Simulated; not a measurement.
**What other settings do to the phonons of KCaF3 (model cell, started as cubic perovskite with Ca in the octahedra)**

Aim: a phonon run on KCaF3 (model cell, started as cubic perovskite with Ca in the octahedra) at the usual settings, then tests of other inputs against it.

Program: an electronic-structure code. Level of theory: DFT LDA, scalar-relativistic, plane waves, PAW. Results are calculated unless marked as measured.

The structure was built from a prototype and need not be the compound's stable phase.

### Step 1. Set-up

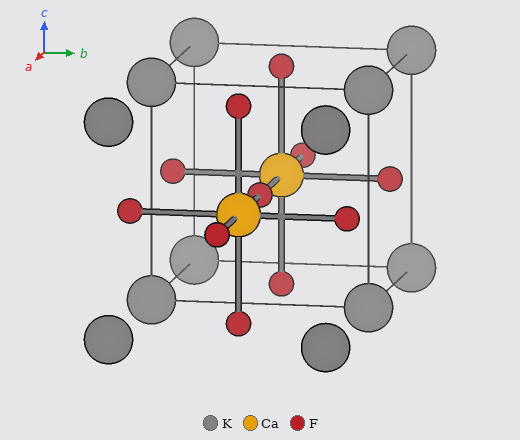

Start, viewed slightly off an axis; potassium grey, calcium orange, fluorine red. 2×1×1 cells are drawn. Some periodic images of atoms are drawn too.

### Step 2. Zone-centre response

The cell comes from relaxations at this level that are not shown. The zone centre comes first: it holds the modes that light can see, as far as symmetry allows. The response to a homogeneous field gives the Born charges and the dielectric tensor.

input.yaml

```yaml
crystal:
  lattice:
    - [4.3207109843, 0.0, 0.0]
    - [0.0, 4.3207109843, 0.0]
    - [0.0, 0.0, 4.3207109843]
  atoms:
    - { symbol: K, position: [0.0, 0.0, 0.0] }
    - { symbol: Ca, position: [0.5, 0.5, 0.5] }
    - { symbol: F, position: [0.5, 0.5, 0.0] }
    - { symbol: F, position: [0.5, 0.0, 0.5] }
    - { symbol: F, position: [0.0, 0.5, 0.5] }
kpoints:
  mp_grid: { grid: [8, 8, 8] }
hamiltonian:
  xc: lda
scf:
  occupations: { method: fixed }
output:
  eigenvalues: true
phonons:
  method: dfpt
  dielectric: true
  rigid_motions: translations
```

Run with:

```bash
$ dft run input.yaml --threads 4 --pin off --max-ram 14336MiB --backend cpu --events-out ev --progress --plain --runs-dir out
```

Numbers of over 12 decimals in the logs are rounded to 6 here.

The program printed:

```text
Engine: dft, aarch64-unknown-linux-gnu
Pseudopotentials: kind: paw
Pseudopotential: K, paw, valence charge 9, recommended cutoff 420 eV (normal), K.paw
Pseudopotential: Ca, paw, valence charge 10, recommended cutoff 420 eV (normal), Ca.paw
Pseudopotential: F, paw, valence charge 7, recommended cutoff 420 eV (normal), F.paw
Functional definition: SPW92
  exchange = slater_x
  correlation = pw_c
Crystal: 5 atoms, lattice volume = 80.661 Å³
Basis set: ecut = 420 eV, 1575 PW (Γ), exchange–correlation on 60×60×60 points (8 copies of the dense FFT grid, shifted against one another)
Bands: 25, of which v1, the nominal top of the filled ones, is band 20 counted from 1 (19 counted from 0)
Symmetry: 48 space group operations
k-points: 170 of 512 (irreducible under 2 space group operations, time reversal used)
Non-local potential: K, projectors of the file, l = 0: 3, l = 1: 2, l = 2: 2
Non-local potential: Ca, projectors of the file, l = 0: 3, l = 1: 2, l = 2: 2
Non-local potential: F, projectors of the file, l = 0: 2, l = 1: 2, l = 2: 1
PAW form: soft (Blöchl's): semilocal exchange-correlation on the pseudo side does not see the compensation charge
PAW frozen core: K, regenerated for the run's functional, and the local potential with it (the file was generated under x = pbe(κ = 0.804, μ = 0.219515), c = pbe(β = 0.066725))
PAW frozen core: Ca, regenerated for the run's functional, and the local potential with it (the file was generated under x = pbe(κ = 0.804, μ = 0.219515), c = pbe(β = 0.066725))
PAW frozen core: F, regenerated for the run's functional, and the local potential with it (the file was generated under x = pbe(κ = 0.804, μ = 0.219515), c = pbe(β = 0.066725))
PAW one-centre angular grid: K, 110 points (default); XC on 64 Gauss nodes
PAW one-centre angular grid: Ca, 110 points (default); XC on 64 Gauss nodes
PAW one-centre angular grid: F, 110 points (default); XC on 64 Gauss nodes
Initial density: superposition of atomic densities (neutral atoms: chi_scale 0, normalization atom), corrected by the library's trained network
Initial wavefunctions: pseudopotential atomic-orbital guess
Functional: x = slater, c = lda
SCF iter   1: F=—  HF=-5659.179353 eV  |F-HF|=—  |Δ(HF+E_count)|=         —  Δρ=1.76e-2  dr2=1.82e-1  ethr=1.77e-3  ⟨swp⟩=4.9  Hψ=17131  notcnv=0  defer=366
preconditioner: auto → Resta (q_TF=auto, 2.427 Å⁻¹)  ε∞=3.0  [insulator: Δε(μ)=6.017 eV  Ē_g=18.187 eV  n_scr=18 (ndim 8)  ℏωp=25.5 eV  f_vac=0.081  ε∞_Penn≈3.0]
SCF iter   2: F=—  HF=-5659.130663 eV  |F-HF|=—  |Δ(HF+E_count)|=   4.87e-2  Δρ=5.79e-3  dr2=9.40e-3  ethr=4.55e-4  ⟨swp⟩=2.0  Hψ=8065  notcnv=0  defer=425
SCF iter   3: F=—  HF=-5659.127929 eV  |F-HF|=—  |Δ(HF+E_count)|=   2.73e-3  Δρ=2.15e-3  dr2=2.10e-3  ethr=2.35e-5  ⟨swp⟩=2.1  Hψ=6394  notcnv=0  defer=493
SCF iter   4: F=—  HF=-5659.127329 eV  |F-HF|=—  |Δ(HF+E_count)|=   6.00e-4  Δρ=3.80e-4  dr2=8.16e-5  ethr=5.26e-6  ⟨swp⟩=3.1  Hψ=7419  notcnv=0  defer=501
SCF iter   5: F=—  HF=-5659.127318 eV  |F-HF|=—  |Δ(HF+E_count)|=   1.05e-5  Δρ=4.12e-5  dr2=1.33e-6  ethr=2.04e-7  ⟨swp⟩=2.0  Hψ=7400  notcnv=0  defer=420
SCF iter   6: F=—  HF=-5659.127319 eV  |F-HF|=—  |Δ(HF+E_count)|=   6.01e-7  Δρ=4.62e-6  dr2=2.55e-8  ethr=3.33e-9  ⟨swp⟩=2.3  Hψ=6784  notcnv=0  defer=246
SCF iter   7: F=—  HF=-5659.127319 eV  |F-HF|=—  |Δ(HF+E_count)|=   2.11e-9  Δρ=1.02e-6  dr2=1.53e-9  ethr=6.39e-11  ⟨swp⟩=2.8  Hψ=7615  notcnv=0  defer=246
SCF iter   8: F=-5659.127319 eV  HF=-5659.127319 eV  |F-HF|=1.46e-11  |Δ(HF+E_count)|=  1.85e-10  Δρ=3.27e-7  dr2=5.61e-11  ethr=1.00e-12  ⟨swp⟩=12.6  Hψ=30767  notcnv=0
SCF 1 converged in 8 iterations: F = -5659.127319 eV  dr2 = 5.61e-11
  greatest PAW one-centre occupation: 0.996 electrons in one spin orbital (limit 2), on the Ca atom at site 1 (counted from 0), in its partial waves of l = 0
DFPT response loops at Γ: preconditioner auto → none (the input reference at scf.mixing.eps_inf says where Resta's filter doesn't serve); β = 0.50; Broyden in place of MSR1
SCF converged after 8 iterations
Free energy (F): -5659.127319 eV
Harris-Foulkes:  -5659.127319 eV  (|F-HF|=1.46e-11)
Internal energy: -5659.127319 eV  (E = F + TS)
E sigma→0 (E₀):  -5659.127319 eV
Fermi energy:    1.544477 eV
--- Per-component energies (eV) ---
  E_band       = -338.338130
  E_kinetic    = 1151.599583
  E_local      = -3106.111665  (includes V_loc(G=0)·N_el)
  E_nonlocal   = 309.725915
  E_hartree    = 1122.011225
  E_xc         = -504.815393
  E_vxc        = -639.907539  (∫ρ·V_xc dr)
  E_paw        = -2121.685013  (= ΣΔE_a)
  E_vpaw       = -297.672785  (= ΣTr[D̂ρ^β])
  E_aug_tail   = 0.006043  (compensation charges beyond the density's cutoff)
  E_ewald      = -2510.738434
  E_core_change = 0.880421  (= ΣΔE_core)
  E_smearing   = -0.000000  (= −TS)
  E_closure    = 0.000000  (closes the sum)
  Σ components = -5659.127319   (vs F -5659.127319, Δ=0.00e0)
--- Band table (eV; the first three rows and the last of 170) ---
  k-point 0: bands = [... 16 lower, 1.0821, 1.4414, 1.4414, 1.4414, 7.8552, 10.5978, 10.5978, 10.5978, ... 1 higher]
  k-point 1: bands = [... 16 lower, 1.0569, 1.2526, 1.4280, 1.4280, 8.0789, 10.6541, 10.7237, 10.7237, ... 1 higher]
  k-point 2: bands = [... 16 lower, 0.9689, 0.9977, 1.4003, 1.4003, 8.6751, 10.8053, 11.0047, 11.0535, ... 1 higher]
  k-point 169: bands = [... 16 lower, 0.0520, 1.5445, 1.5445, 1.5445, 11.4399, 11.4399, 11.4399, 12.1453, ... 1 higher]
--- Phonons (Γ-DFPT): 4 representative perturbations + reference, on 170 of 512 k-points (Σ response iterations 12) ---
  k mesh reduced under 2 symmetry operations, with k and −k counted as one. Each operation leaves every solved perturbation unchanged. A smaller set is not considered because the run solves the response to a homogeneous field
  ASR residual: 2.390e-4 → 0.000e0 eV/Å²; symmetrization residual: 8.269e-6 eV/Å²
  ASR residual per site (eV/Å²): 2.39e-4 2.51e-5 1.98e-4 1.98e-4 1.98e-4
  Γ frequencies (cm⁻¹): -65.61 -65.61 -65.61 -14.95 -14.95 -14.95 0.00 0.00 0.00 173.75 173.75 173.75 471.51 471.51 471.51
  ε∞ (high-frequency dielectric tensor):
        2.138433     0.000000     0.000000
        0.000000     2.138433     0.000000
        0.000000     0.000000     2.138433
  softest optical mode at Γ: -65.61 cm⁻¹; the repairs (sum rule, projections) moved no ω² at Γ by more than (2.15 cm⁻¹)²
  Born effective charges Z* (e; rows j = field, columns β = displacement):
    site 0:
         1.18669    0.00000    0.00000
        -0.00000    1.18669    0.00000
         0.00000    0.00000    1.18669
    site 1:
         2.34305    0.00000    0.00000
         0.00000    2.34305    0.00000
         0.00000    0.00000    2.34305
    site 2:
        -0.91124    0.00000    0.00000
        -0.00000   -0.91124    0.00000
         0.00000    0.00000   -1.70726
    site 3:
        -0.91124    0.00000    0.00000
         0.00000   -1.70726    0.00000
         0.00000    0.00000   -0.91124
    site 4:
        -1.70726    0.00000    0.00000
         0.00000   -0.91124    0.00000
         0.00000    0.00000   -0.91124
  Z* charge neutrality: 2.190e-6 e pre-enforcement
  k-mesh period / interband length: 34.6 Å / 0.99 Å = 34.89 at k = (0.0000, 0.0000, 0.0000), direct gap 6.414 eV — 14 or more, which is no proof of convergence
  optical modes at Γ without the LO–TO term, one row a degenerate level:
      ω (cm⁻¹)  modes    IR ((D/Å)²/amu)
        -65.61      3             8.0548
        -14.95      3             0.0000
        173.75      3             2.6762
        471.51      3            17.9111
  optical modes at Γ + LO–TO along q̂ = [1.0000, 0.0000, 0.0000]:
      ω (cm⁻¹)  modes    IR ((D/Å)²/amu)
        -65.61      2             5.3699
        -14.95      3             0.0000
        111.81      1             0.5235
        173.75      2             1.7842
        212.19      1             1.2236
        471.51      2            11.9408
        555.64      1             7.8003
  optical modes at Γ + LO–TO along q̂ = [0.0000, 1.0000, 0.0000]:
      ω (cm⁻¹)  modes    IR ((D/Å)²/amu)
        -65.61      2             5.3699
        -14.95      3             0.0000
        111.81      1             0.5235
        173.75      2             1.7842
        212.19      1             1.2236
        471.51      2            11.9408
        555.64      1             7.8003
  optical modes at Γ + LO–TO along q̂ = [0.0000, 0.0000, 1.0000]:
      ω (cm⁻¹)  modes    IR ((D/Å)²/amu)
        -65.61      2             5.3699
        -14.95      3             0.0000
        111.81      1             0.5235
        173.75      2             1.7842
        212.19      1             1.2236
        471.51      2            11.9408
        555.64      1             7.8003
```

The job ended after 54 s (4 threads of Arm Neoverse V1, shared host; peak memory 1.4 GiB; 3.5 min of CPU time).

In the SCF lines HF is the Harris–Foulkes energy and dr2 the Hartree energy of the density residual, in eV; the loop may stop once dr2 is under the threshold and the program's other checks hold. Hψ counts applications of the Hamiltonian.

Numbers from this step:

```yaml
gap_on_the_k_mesh: 6.311 eV
volume_per_atom: 16.13 Å³
sum_rule_residual_before_enforcement: 2.39e-4 eV/Å²
miss_of_the_charge_sum_rule: 2.19e-6 e
point_group: m-3m
highest_optical_mode_at_the_zone_centre_no_lo_to_term: 471.5 cm⁻¹
lowest_optical_zone_centre_mode: -65.61 cm⁻¹
mean_high_frequency_dielectric_constant: 2.138
largest_born_charge_third_of_the_trace: 2.343 e
top_of_the_zone_centre_spectrum_with_the_field: 555.6 cm⁻¹
```

Without the LO-TO term. Patterns of degenerate modes are one choice out of their space. The modes at Γ (shares of kinetic energy by element, %) (negative means imaginary):

```csv
mode,frequency (cm⁻¹),symmetry,K %,Ca %,F %
1,-65.6,T1u,58,1,41
2,-65.6,T1u,58,1,41
3,-65.6,T1u,58,1,41
4,-14.9,T2u,0,0,100
5,-14.9,T2u,0,0,100
6,-14.9,T2u,0,0,100
7,0.0,acoustic,29,29,42
8,0.0,acoustic,29,29,42
9,0.0,acoustic,29,29,42
10,173.8,T1u,13,42,45
11,173.8,T1u,13,42,45
12,173.8,T1u,13,43,45
13,471.5,T1u,0,28,72
14,471.5,T1u,0,28,72
15,471.5,T1u,0,28,72
```

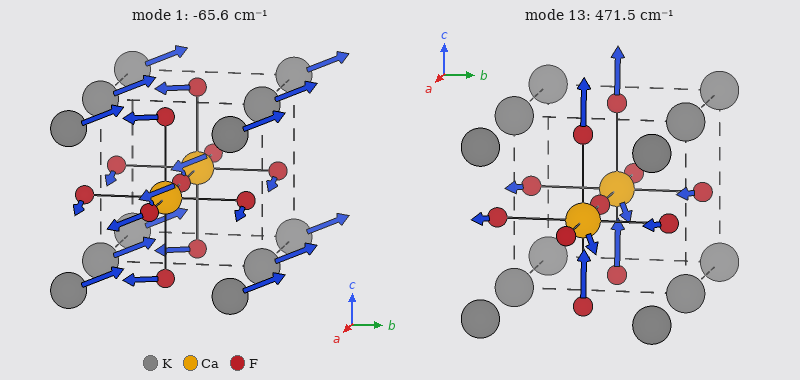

Displacement patterns of modes 1 and 13 at Γ; arrows are exaggerated. 2×1×1 cells are drawn. Some periodic images of atoms are drawn too.

Before it was imposed, the acoustic sum rule was missed by 2.4e-4 eV/Å² and the charge sum rule by 2.2e-6 e. Small misses are needed for a sound result but don't prove that mesh and cutoff are converged. The lowest optical mode is imaginary, 65.6i cm⁻¹, so the energy falls along it.

### Step 3. Response at finite wavevector

Stability and thermal properties need the whole zone. Linear response on a 4×4×4 q mesh gives force constants as far as a supercell of that size would, and the tensors from the zone-centre run are typed in so that the long-range dipole term is interpolated apart.

input.yaml, the sections that differ from step 2:

```yaml
phonons:
  method: dfpt
  qmesh: [4, 4, 4]
  temperatures: { t_max: 1000, t_step: 50 }
  qpath:
    path:
      - [[0.0, 0.0, 0.0], [0.0, 0.5, 0.0], [0.5, 0.5, 0.0], [0.0, 0.0, 0.0], [0.5, 0.5, 0.5], [0.0, 0.5, 0.0]]
      - [[0.5, 0.5, 0.5], [0.5, 0.5, 0.0]]
    npoints: 10
  non_analytic_term:
    high_frequency_dielectric_tensor: [[2.1384, 0.0, 0.0], [0.0, 2.1384, 0.0], [0.0, 0.0, 2.1384]]
    born_effective_charges:
      - { species: K, tensor: [[1.1867, 0.0, 0.0], [0.0, 1.1867, 0.0], [0.0, 0.0, 1.1867]] }
      - { species: Ca, tensor: [[2.343, 0.0, 0.0], [0.0, 2.343, 0.0], [0.0, 0.0, 2.343]] }
      - { species: F, tensor: [[-0.9112, 0.0, 0.0], [0.0, -0.9112, 0.0], [0.0, 0.0, -1.7073]] }
      - { species: F, tensor: [[-0.9112, 0.0, 0.0], [0.0, -1.7073, 0.0], [0.0, 0.0, -0.9112]] }
      - { species: F, tensor: [[-1.7073, 0.0, 0.0], [0.0, -0.9112, 0.0], [0.0, 0.0, -0.9112]] }
    source: "zone-centre run at this cell"
# crystal, kpoints, hamiltonian, scf, output: as in step 2
```

The program printed:

```text
[...]
Crystal: 5 atoms, lattice volume = 80.661 Å³
Basis set: ecut = 420 eV, 1575 PW (Γ), exchange–correlation on 60×60×60 points (8 copies of the dense FFT grid, shifted against one another)
Bands: 25, of which v1, the nominal top of the filled ones, is band 20 counted from 1 (19 counted from 0)
Symmetry: 48 space group operations
k-points: 35 of 512
[...]
SCF iter   1: F=—  HF=-5659.179344 eV  |F-HF|=—  |Δ(HF+E_count)|=         —  Δρ=1.76e-2  dr2=1.82e-1  ethr=1.77e-3  ⟨swp⟩=4.9  Hψ=3515  notcnv=0  defer=71
[...]
SCF iter   9: F=-5659.127319 eV  HF=-5659.127319 eV  |F-HF|=0.00e0  |Δ(HF+E_count)|=  3.64e-12  Δρ=3.32e-8  dr2=6.85e-13  ethr=1.00e-12  ⟨swp⟩=11.6  Hψ=5821  notcnv=0
SCF 1 converged in 9 iterations: F = -5659.127319 eV  dr2 = 6.85e-13
[...]
NSCF: frozen V_eff on 35 k-points
[...]
DFPT response loops at q = (0, 0, 0) (fractional): preconditioner auto → none (the input reference at scf.mixing.eps_inf says where Resta's filter doesn't serve); β = 0.50; Broyden in place of MSR1
[...]
SCF converged after 9 iterations
Free energy (F): -5659.127319 eV
[...]
Internal energy: -5659.127319 eV  (E = F + TS)
E sigma→0 (E₀):  -5659.127319 eV
Fermi energy:    1.544479 eV
[...]
--- Band table (eV; the first three rows and the last of 35) ---
  k-point 0: bands = [... 16 lower, 1.0821, 1.4414, 1.4414, 1.4414, 7.8552, 10.5977, 10.5977, 10.5977, ... 1 higher]
  k-point 1: bands = [... 16 lower, 1.0569, 1.2526, 1.4280, 1.4280, 8.0789, 10.6541, 10.7237, 10.7237, ... 1 higher]
  k-point 2: bands = [... 16 lower, 0.9689, 0.9977, 1.4003, 1.4003, 8.6751, 10.8053, 11.0047, 11.0535, ... 1 higher]
  k-point 34: bands = [... 16 lower, 0.0520, 1.5445, 1.5445, 1.5445, 11.4399, 11.4399, 11.4399, 12.1453, ... 1 higher]
--- Phonons (Γ-DFPT): 4 representative perturbations + reference (Σ response iterations 12) ---
  ASR residual: 1.290e-5 → 0.000e0 eV/Å²; symmetrization residual: 3.597e-6 eV/Å²
  ASR residual per site (eV/Å²): 1.11e-5 1.29e-5 6.21e-6 6.21e-6 6.21e-6
[...]
--- Phonons (arbitrary-q DFPT): 10 irreducible q on the 4×4×4 mesh ---
  q = [0.0000, 0.0000, 0.0000] (star 1, of the zone-centre solve; hermiticity 6.27e-7, symmetrization 5.91e-13): -65.61 -65.61 -65.61 -14.95 -14.95 -14.95 -0.00 -0.00 0.00 173.75 173.75 173.75 471.51 471.51 471.51
  q = [0.0000, 0.0000, 0.2500] (star 6, 9 solved perturbations in 1560 linear systems a pass and spin channel, the states on 200 of 512 k-point pairs; hermiticity 7.35e-7, symmetrization 1.26e-13): -59.33 -59.33 -18.70 -18.70 36.36 64.12 64.12 92.84 139.47 163.41 163.41 274.80 471.33 471.33 532.46
[...]
q = [0.0000, 0.2500, -0.5000] (star 12, 15 solved perturbations on 200 of 512 k-point pairs; hermiticity 4.30e-7, symmetrization 1.06e-14): -88.43 -55.42 -45.47 -33.26 49.84 94.93 114.27 122.27 138.00 176.94 249.26 353.13 444.48 470.97 513.91
[...]
sum rule: each row above includes the acoustic sum rule's correction from the zone centre's row sums; it moved no ω² by more than (0.30 cm⁻¹)²
  mesh force constants: q→R imaginary residual 7.55e-19; ASR residual 1.290e-5 → 0.000e0 eV/Å²; symmetrization residual 1.066e-14 eV/Å²
  interpolated dispersion: 63 rows × 15 modes
  density of states and harmonic sums: on the 16×16×16 q-mesh, interpolated from the force constants of a 4×4×4 supercell (with the dipole–dipole term of supplied tensors)
  largest difference from the sums on the solved wave vectors: F 9.69e-2 eV, S 1.21e-4 and C_V 2.38e-5 eV/K
  zero-point energy: 0.167737 eV/cell   skipped modes (ω ≤ 0): 686, of them read as no rigid motion or as one in doubt: 683 (4.098e0 modes/cell left out, lowest -112.62 cm⁻¹)   left out of the sums: 2.73e-1 of the cell's modes: C_V's classical limit lies that fraction below 3 k_B per atom; for a crystal, a wire or a layer, F and S can be off by more, and a phonons.interpolated_qmesh denser along its periods is the remedy for the sampling
```

It took 12 min on 4 threads; peak memory 2.4 GiB; 46 min of CPU time.

Numbers from this step:

- sum-rule residual before enforcement: 1.29e-5 eV/Å²
- lowest frequency on the path: -112.6 cm⁻¹
- highest frequency on the path or at a solved wavevector: 555.6 cm⁻¹
- lowest mode on the q mesh (acoustic modes at Γ apart): -112.6 cm⁻¹

Frequencies (cm⁻¹) solved at each irreducible wavevector; negative means imaginary. Frequencies by wavevector, by row:

```csv
q in reciprocal lattice units,star,mode 1,mode 2,mode 3,mode 4,mode 13,mode 14,mode 15
0 0 0,1,-65.6,-65.6,-65.6,-14.9,471.5,471.5,471.5
0 0 0.25,6,-59.3,-59.3,-18.7,-18.7,471.3,471.3,532.5
0 0 -0.5,3,-50.1,-50.1,-28.2,-28.2,471.1,471.1,487.6
0 0.25 0.25,12,-78.2,-59.8,-49.9,25.1,457.2,471.1,536.1
0 0.25 -0.5,12,-88.4,-55.4,-45.5,-33.3,444.5,471,513.9
0 -0.5 -0.5,3,-111.3,-71.2,-71.2,30,428.1,470.8,507.9
0.25 0.25 0.25,8,-79.5,-72.2,-72.2,-30.7,456.9,456.9,541.1
0.25 0.25 -0.5,12,-92.1,-83,-66.5,-47.4,440.1,456.7,528
0.25 -0.5 -0.5,6,-112,-88,-88,-39.7,427.9,449.2,524.2
-0.5 -0.5 -0.5,1,-112.6,-112.6,-112.6,-49.1,427.8,427.8,523.1
```

Symmetry leaves 10 wavevectors to solve. The lowest mode among them, the acoustic zeros apart, lies at q = (-0.5, -0.5, -0.5) and is imaginary, 112.6i cm⁻¹, so the energy falls along it.

(Continued in part 2 of 2.)

[Logs are printed without paths, hosts, clocks, repeated set-up lines and the standing remarks that a program may print on its own settings, such as how far it seeks lower states.]

[Hosts, paths, dates, database ids (printed as entryN), source tags and the programs' standing remarks are cut or masked in the printed files.]
